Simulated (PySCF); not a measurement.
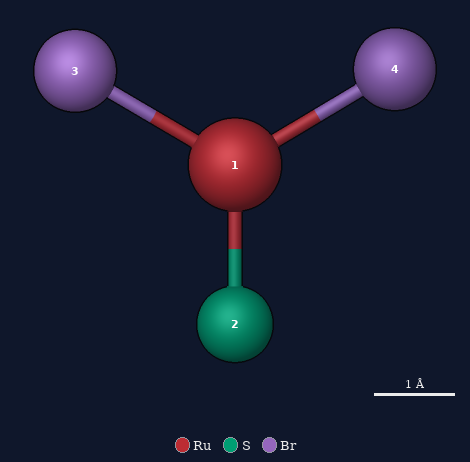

The structure (ball-and-stick view, seen on its broad side; atoms are numbered from 1 in the order of the input). Sticks mark near contacts. Bond lengths as drawn: Br–Ru 2.35 Å and Ru–S 2.01 Å.

# RuSBr₂: frequency calculation

System: RuSBr₂.
Method: RKS-based B3LYP, Ru def2-SVP with ECP28, S def2-SVP, Br def2-SVP; non-relativistic Hamiltonian with a scalar-relativistic core potential; density fitting (PySCF 2.14.0).

**Input**
```python
from pyscf import gto, scf, dft
mol = gto.M(atom='''
Ru    -0.425594     0.000000     0.000000
S     -2.438073     0.000000     0.000000
Br     0.769120     2.021656     0.000000
Br     0.769120    -2.021656     0.000000''',
    basis={'Ru': 'def2-SVP', 'S': 'def2-SVP', 'Br': 'def2-SVP'},
    ecp={'Ru': 'def2-SVP'},
    charge=0, spin=0)
mf = dft.RKS(mol, xc='B3LYP')
mf.grids.atom_grid = (75, 302)
aux = {'Ru': 'def2-universal-JKFIT', 'S': 'def2-universal-JKFIT', 'Br': 'def2-universal-JKFIT'}
mf = mf.density_fit(auxbasis=aux)
mf.conv_tol = 1e-09
mf.diis_space = 10
mf.max_cycle = 60
mf.verbose = 4
mf.kernel()
```

The script is an equivalent of the set-up of the self-consistent field. The run itself was carried out by a driver, which started from the orbitals of the step before it where there was one and computed the further properties.

Command:
```bash
OMP_NUM_THREADS=4 python axn.py task.json out
```

**Log**
```
init E= -5640.80406607071
  HOMO = -0.245923181343501  LUMO = -0.175119601527231  gap/eV = 1.92666
cycle= 1 E= -5640.8040660703  delta_E= 4.06e-10  |g|= 4.24e-05  |ddm|= 4.13e-05
  HOMO = -0.245912658004512  LUMO = -0.175114142353867  gap/eV = 1.92653
cycle= 2 E= -5640.80406605885  delta_E= 1.14e-08  |g|= 0.000221  |ddm|= 0.000204
  HOMO = -0.245921611131982  LUMO = -0.175119371535133  gap/eV = 1.92663
cycle= 3 E= -5640.80406607071  delta_E= -1.19e-08  |g|= 6.53e-06  |ddm|= 0.000168
  HOMO = -0.245921497942396  LUMO = -0.17511890518462  gap/eV = 1.92664
cycle= 4 E= -5640.80406607073  delta_E= -1.64e-11  |g|= 1.73e-07  |ddm|= 8.68e-06
  HOMO = -0.245921481945721  LUMO = -0.175118909101648  gap/eV = 1.92664
Extra cycle  E= -5640.80406607073  delta_E= -2.73e-12  |g|= 3.75e-07  |ddm|= 6.51e-07
converged SCF energy = -5640.80406607073
```

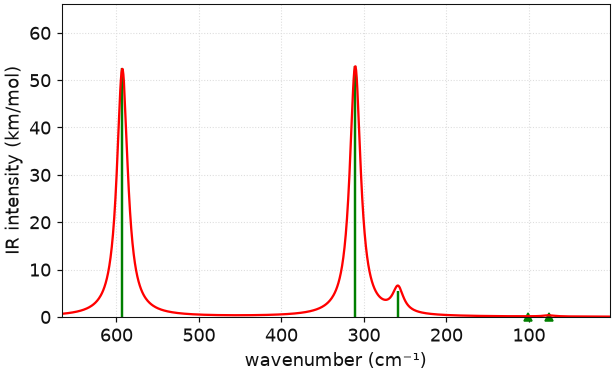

Harmonic infrared spectrum, unscaled: sticks (degenerate modes added up, dark ones marked on the axis) with a Lorentzian envelope of 16 cm⁻¹ full width, scaled to the tallest stick. 6 modes from 75 to 593 cm⁻¹, none imaginary. The strongest line is at 311 cm⁻¹ (53 km/mol). All modes, in cm⁻¹ (km/mol): 75 (0.3), 76 (0.0), 102 (0.0), 259 (5.4), 311 (53), 593 (52).

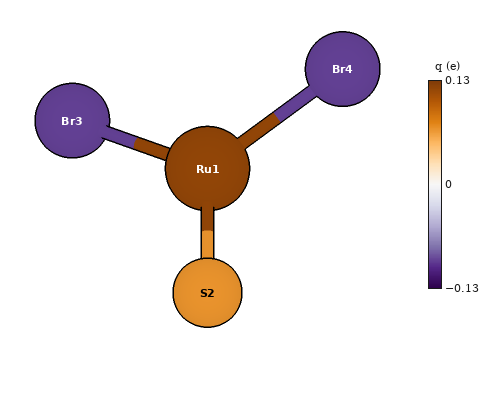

Mulliken charges, as the colour of each atom (ball-and-stick view, seen at a tilt; atoms are numbered from 1 in the order of the input). By element: Ru +0.12, S +0.07 and Br −0.09 e.

**Summary**

- outcome: converged
- total energy: −5640.804066 hartree
- HOMO: −6.69 eV
- LUMO: −4.77 eV
- zero-point energy: 0.003223 hartree
- dipole moment: 1.38 D
- wavenumbers, lowest and highest: 75 and 593 cm⁻¹
- hardware: 4 threads of Intel Xeon (Granite Rapids), 32 GiB of memory available, shared host
- wall time: 58 s (CPU time 3.2 min)
- peak memory: 1.2 GiB

**Notes**

The run takes a singlet; with an open-shell metal another spin state may lie lower.
